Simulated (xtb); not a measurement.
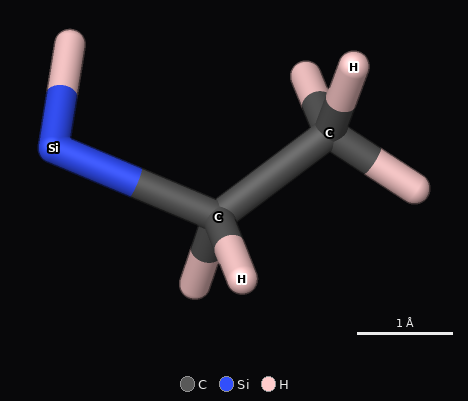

**Figure 1.** The structure (stick view, seen at a tilt).

# Calculation of the molecule and its ions, with input and output: C2H6Si

The run: calculation of the molecule and its ions of C2H6Si, SMILES CC[SiH]. Method and program: GFN2-xTB, GBSA solvent acetonitrile (xtb 6.7.1).

The geometry comes from this level: PBE0-D4/def2-TZVP.

### Input file (coord)
```
$coord angs
    -0.5936000     0.4956000    -0.5627000  C
     0.4234000    -0.5638000    -0.1589000  C
     1.4751000    -0.3587000     1.3987000  Si
    -1.2089000     0.1731000    -1.4077000  H
    -0.0980000     1.4230000    -0.8605000  H
    -1.2584000     0.7363000     0.2695000  H
     1.0510000    -0.8648000    -1.0043000  H
    -0.1030000    -1.4977000     0.1334000  H
     0.4011000     0.4106000     2.1753000  H
$end
```

### File input.inp
```
$gbsa
   gbsagrid=tight
$scc
   guess=goedecker
$end
```

Run on 1 thread of Intel Xeon @ 2.50GHz (Skylake/Cascade Lake), 160 GiB of memory available, shared host.

Command:
```bash
xtb coord --gfn 2 --norestart --gbsa acetonitrile --vomega --iterations 500 --input input.inp -P 1 | tee run.log
```

### What the program printed
```
* xtb version 6.7.1
   ID    Z sym.   atoms
    1    6 C      1, 2
    2   14 Si     3
    3    1 H      4-9

           -------------------------------------------------
          |                Calculation Setup                |
           -------------------------------------------------

          program call               : xtb coord --gfn 2 --norestart --gbsa acetonitrile --vomega --iterations 500 --input input.inp -P 1
          coordinate file            : coord
          omp threads                :                     1

           -------------------------------------------------
          |                 G F N 2 - x T B                 |
           -------------------------------------------------

      * Hamiltonian:
        H0-scaling (s, p, d)           1.850000    2.230000    2.230000
        zeta-weighting                 0.500000
      * Dispersion:
        s8                             2.700000
        a1                             0.520000
        a2                             5.000000
        s9                             5.000000
      * Repulsion:
        kExp                           1.500000    1.000000
        rExp                           1.000000
      * Coulomb:
        alpha                          2.000000
        third order                    shell-resolved
        anisotropic                    true
        a3                             3.000000
        a5                             4.000000
        cn-shift                       1.200000
        cn-exp                         4.000000
        max-rad                        5.000000

      * Solvation model:               GBSA
        Solvent                        acetonitrile
        Parameter file                 internal GFN2-xTB/GBSA
        Dielectric constant                3.7500E+01
        Reference state                gsolv [1 M gas/solution]
        Free energy shift                  2.0473E-03 Eh       1.2847E+00 kcal/mol
        Temperature                        2.9815E+02 K
        Density                            7.8600E-01 kg/L
        Solvent mass                       4.1050E+01 g/mol
        Interaction kernel             Still
        Born radius scaling (c1)           1.5800E+00
        Born radii integrator          GBOBC
        Born offset                        1.3788E-02 a0       2.6056E-02 AA
        H-bond correction              true
        Ion screening                  false
        Surface tension                    1.0000E-05 Eh       1.5569E+01 dyn/cm
        Grid points                               974 per atom

          ...................................................
          :                      SETUP                      :
          :.................................................:
          :  # basis functions                  24          :
          :  # atomic orbitals                  23          :
          :  # shells                           13          :
          :  # electrons                        18          :
          :  max. iterations                   500          :
          :  Hamiltonian                  GFN2-xTB          :
          :  restarted?                      false          :
          :  GBSA solvation                   true          :
          :  PC potential                    false          :
          :  electronic temp.          300.0000000     K    :
          :  accuracy                    1.0000000          :
          :  -> integral cutoff          0.2500000E+02      :
          :  -> integral neglect         0.1000000E-07      :
          :  -> SCF convergence          0.1000000E-05 Eh   :
          :  -> wf. convergence          0.1000000E-03 e    :
          :  Broyden damping             0.4000000          :
          :  net charge                          0          :
          :  unpaired electrons                  0          :
          ...................................................

 iter      E             dE          RMSdq      gap      omega  full diag
   1     -9.0814966 -0.908150E+01  0.853E+00    1.78       0.0  T
   2     -9.0967770 -0.152804E-01  0.575E+00    2.09       1.0  T
   3     -9.0964119  0.365140E-03  0.218E+00    2.13       1.0  T
   4     -9.0996635 -0.325166E-02  0.703E-01    2.30       1.0  T
   5     -9.1000310 -0.367447E-03  0.371E-01    2.36       1.0  T
   6     -9.1000537 -0.227456E-04  0.234E-01    2.36       1.0  T
   7     -9.1000717 -0.179537E-04  0.733E-02    2.36       1.0  T
   8     -9.1000689  0.279446E-05  0.590E-02    2.36       1.0  T
   9     -9.1000722 -0.330090E-05  0.221E-02    2.35       1.5  T
  10     -9.1000732 -0.105172E-05  0.224E-03    2.36      14.9  T
  11     -9.1000732  0.214453E-08  0.211E-03    2.36      15.8  T
  12     -9.1000732 -0.800673E-08  0.422E-04    2.36      79.1  T
  13     -9.1000732 -0.252701E-09  0.741E-05    2.36     449.7  T

   *** convergence criteria satisfied after 13 iterations ***

         #    Occupation            Energy/Eh            Energy/eV
      -------------------------------------------------------------
         1        2.0000           -0.6553246             -17.8323
       ...           ...                  ...                  ...
         3        2.0000           -0.5383722             -14.6499
         4        2.0000           -0.4906399             -13.3510
         5        2.0000           -0.4754150             -12.9367
         6        2.0000           -0.4519006             -12.2968
         7        2.0000           -0.4321817             -11.7603
         8        2.0000           -0.3820974             -10.3974
         9        2.0000           -0.3230365              -8.7903 (HOMO)
        10                         -0.2364623              -6.4345 (LUMO)
        11                         -0.1776521              -4.8342
        12                         -0.1005141              -2.7351
        13                         -0.0628175              -1.7094
        14                         -0.0457882              -1.2460
       ...                                ...                  ...
        23                          0.5759823              15.6733
      -------------------------------------------------------------
                  HL-Gap            0.0865742 Eh            2.3558 eV
             Fermi-level           -0.2797494 Eh           -7.6124 eV

 SCC (total)                   0 d,  0 h,  0 min,  0.013 sec
 SCC setup                      ...        0 min,  0.001 sec (  5.275%)
 Dispersion                     ...        0 min,  0.000 sec (  0.941%)
 classical contributions        ...        0 min,  0.000 sec (  0.221%)
 integral evaluation            ...        0 min,  0.001 sec ( 11.115%)
 iterations                     ...        0 min,  0.008 sec ( 61.545%)
 molecular gradient             ...        0 min,  0.002 sec ( 19.657%)
 printout                       ...        0 min,  0.000 sec (  1.071%)

         :::::::::::::::::::::::::::::::::::::::::::::::::::::
         ::                     SUMMARY                     ::
         :::::::::::::::::::::::::::::::::::::::::::::::::::::
         :: total energy              -8.987885858799 Eh    ::
         :: total w/o Gsasa/hb        -8.989728062258 Eh    ::
         :: gradient norm              0.028884153499 Eh/a0 ::
         :: HOMO-LUMO gap              2.355803119102 eV    ::
         ::.................................................::
         :: SCC energy                -9.100072173303 Eh    ::
         :: -> isotropic ES            0.004744145475 Eh    ::
         :: -> anisotropic ES         -0.000067617795 Eh    ::
         :: -> anisotropic XC         -0.004623415051 Eh    ::
         :: -> dispersion             -0.004512896970 Eh    ::
         :: -> Gsolv                   0.000798728302 Eh    ::
         ::    -> Gelec               -0.001043475157 Eh    ::
         ::    -> Gsasa                0.000132620627 Eh    ::
         ::    -> Ghb                 -0.000337692521 Eh    ::
         ::    -> Gshift               0.002047275352 Eh    ::
         :: repulsion energy           0.112186314504 Eh    ::
         :: add. restraining           0.000000000000 Eh    ::
         :: total charge              -0.000000000000 e     ::
         :::::::::::::::::::::::::::::::::::::::::::::::::::::

           -------------------------------------------------
          |        vertical delta SCC IP calculation        |
           -------------------------------------------------

 iter      E             dE          RMSdq      gap      omega  full diag
   1     -8.6703126 -0.867031E+01  0.538E+00    2.36       0.0  T
   2     -8.7255625 -0.552499E-01  0.431E+00    1.95       1.0  T
   3     -8.7286752 -0.311275E-02  0.306E+00    1.98       1.0  T
   4     -8.7204123  0.826289E-02  0.149E+00    1.85       1.0  T
   5     -8.7302051 -0.979275E-02  0.446E-01    1.98       1.0  T
   6     -8.7299915  0.213544E-03  0.368E-01    1.93       1.0  T
   7     -8.7303042 -0.312688E-03  0.130E-01    1.96       1.0  T
   8     -8.7303048 -0.536944E-06  0.633E-02    1.96       1.0  T
   9     -8.7303093 -0.450814E-05  0.261E-02    1.96       1.3  T
  10     -8.7303119 -0.257628E-05  0.635E-03    1.96       5.2  T
  11     -8.7303119 -0.345250E-07  0.240E-03    1.96      13.9  T
  12     -8.7303119  0.833321E-09  0.101E-03    1.96      33.0  T
  13     -8.7303119 -0.185629E-08  0.296E-04    1.96     112.7  T
  14     -8.7303119 -0.181208E-09  0.618E-05    1.96     539.2  T
     SCC iter.                  ...        0 min,  0.006 sec
     gradient                   ...        0 min,  0.003 sec
------------------------------------------------------------------------
empirical IP shift (eV):    4.8455
delta SCC IP (eV):    5.2162
------------------------------------------------------------------------
           -------------------------------------------------
          |        vertical delta SCC EA calculation        |
           -------------------------------------------------

 iter      E             dE          RMSdq      gap      omega  full diag
   1     -9.1117095 -0.911171E+01  0.828E+00    1.74       0.0  T
   2     -9.2716546 -0.159945E+00  0.946E+00    1.61       1.0  T
   3     -9.2762343 -0.457963E-02  0.894E+00    1.66       1.0  T
   4     -9.2934125 -0.171783E-01  0.192E+00    2.46       1.0  T
   5     -9.2944525 -0.103991E-02  0.488E-01    2.55       1.0  T
   6     -9.2946501 -0.197618E-03  0.225E-01    2.50       1.0  T
   7     -9.2946718 -0.217385E-04  0.147E-01    2.50       1.0  T
   8     -9.2946775 -0.563577E-05  0.895E-02    2.51       1.0  T
   9     -9.2946822 -0.474962E-05  0.224E-02    2.50       1.5  T
  10     -9.2946825 -0.322568E-06  0.687E-03    2.51       4.9  T
  11     -9.2946826 -0.384778E-07  0.341E-03    2.51       9.8  T
  12     -9.2946826 -0.231612E-08  0.212E-03    2.51      15.7  T
  13     -9.2946826 -0.290600E-08  0.846E-04    2.51      39.4  T
  14     -9.2946826 -0.501352E-09  0.887E-05    2.51     375.6  T
     SCC iter.                  ...        0 min,  0.005 sec
     gradient                   ...        0 min,  0.003 sec
------------------------------------------------------------------------
empirical EA shift (eV):    4.8455
delta SCC EA (eV):    0.4501
------------------------------------------------------------------------

------------------------------------------------------------------------
Calculation of global electrophilicity index (IP+EA)²/(8·(IP-EA))
Global electrophilicity index (eV):    0.8421
------------------------------------------------------------------------
           -------------------------------------------------
          |                Property Printout                |
           -------------------------------------------------

    * Orbital Energies and Occupations

         #    Occupation            Energy/Eh            Energy/eV
      -------------------------------------------------------------
         1        2.0000           -0.5813187             -15.8185
         2        2.0000           -0.5441396             -14.8068
         3        2.0000           -0.4876631             -13.2700
         4        2.0000           -0.4735803             -12.8868
         5        2.0000           -0.4545187             -12.3681
         6        2.0000           -0.4240738             -11.5396
         7        2.0000           -0.4103120             -11.1652
         8        2.0000           -0.3248738              -8.8403
         9        2.0000           -0.2380714              -6.4783
        10        1.0000           -0.1674333              -4.5561 (HOMO)
        11                         -0.0753138              -2.0494 (LUMO)
        12                         -0.0081978              -0.2231
        13                          0.0565533               1.5389
        14                          0.0853702               2.3230
        15                          0.1069272               2.9096
        16                          0.1592812               4.3343
        17                          0.1798460               4.8939
        18                          0.1917079               5.2166
        19                          0.2267782               6.1709
        20                          0.2669605               7.2644
        21                          0.2916043               7.9350
       ...                                ...                  ...
        23                          0.6736948              18.3322
      -------------------------------------------------------------
                  HL-Gap            0.0921195 Eh            2.5067 eV
             Fermi-level           -0.1620629 Eh           -4.4100 eV

     #   Z          covCN         q      C6AA      α(0)
     1   6 C        3.752    -0.037    21.288     6.580
     2   6 C        3.697    -0.081    22.227     6.744
     3  14 Si       1.772    -0.176   214.188    31.103
     4   1 H        0.924    -0.039     3.838     3.064
     5   1 H        0.924    -0.025     3.530     2.938
     6   1 H        0.924    -0.028     3.589     2.963
     7   1 H        0.924    -0.118     6.232     3.904
     8   1 H        0.923    -0.118     6.255     3.911
     9   1 H        0.890    -0.378    42.283    10.177

 Mol. C6AA /au·bohr⁶  :       1655.183202
 Mol. C8AA /au·bohr⁸  :      53161.816537
 Mol. α(0) /au        :         71.383096

Wiberg/Mayer (AO) data.
largest (>0.10) Wiberg bond orders for each atom

 ---------------------------------------------------------------------------
     #   Z sym  total        # sym  WBO       # sym  WBO       # sym  WBO
 ---------------------------------------------------------------------------
     1   6 C    3.984 --     2 C    1.025     6 H    0.992     5 H    0.991
                             4 H    0.984
     2   6 C    3.845 --     1 C    1.025     7 H    1.002     8 H    1.000
                             3 Si   0.793
     3  14 Si   1.569 --     9 H    0.829     2 C    0.793
     4   1 H    0.998 --     1 C    0.984
     5   1 H    0.999 --     1 C    0.991
     6   1 H    0.999 --     1 C    0.992
     7   1 H    0.986 --     2 C    1.002
     8   1 H    0.986 --     2 C    1.000
     9   1 H    0.857 --     3 Si   0.829
 ---------------------------------------------------------------------------

Topologies differ in total number of bonds
Writing topology from bond orders to xtbtopo.mol

molecular dipole:
                 x           y           z       tot (Debye)
 q only:       -0.851       0.287      -1.631
   full:       -2.531       0.591      -2.432       9.046
molecular quadrupole (traceless):
                xx          xy          yy          xz          yz          zz
 q only:        2.680       1.002       3.547      -3.389      -1.558      -6.227
  q+dip:       -3.762       3.391       8.865     -12.475       0.863      -5.103
   full:       -4.991       4.083       8.380     -11.861       1.754      -3.389

           -------------------------------------------------
          | TOTAL ENERGY               -9.182495182873 Eh   |
          | GRADIENT NORM               0.027448862970 Eh/α |
          | HOMO-LUMO GAP               2.506700165244 eV   |
           -------------------------------------------------

------------------------------------------------------------------------
------------------------------------------------------------------------
 total:
 *  cpu-time:     0 d,  0 h,  0 min,  0.050 sec
 * ratio c/w:     0.978 speedup
 SCF:
 *  cpu-time:     0 d,  0 h,  0 min,  0.033 sec
 * ratio c/w:     0.968 speedup
```

### Summary

- outcome: converged
- electrons treated: 18
- total energy: −8.987886 hartree
- dispersion energy: −0.004513 hartree
- solvation energy: 0.000799 hartree
- basis functions: 24
- peak memory: 0.07 GiB

### Notes

Settings chosen away from the usual ones: method = gfn2-xtb; task = vomega; x = {"max_iter": 500, "surface_grid": "tight", "guess": "goedecker"}; partner = base; sm = GBSA; solvent = acetonitrile.
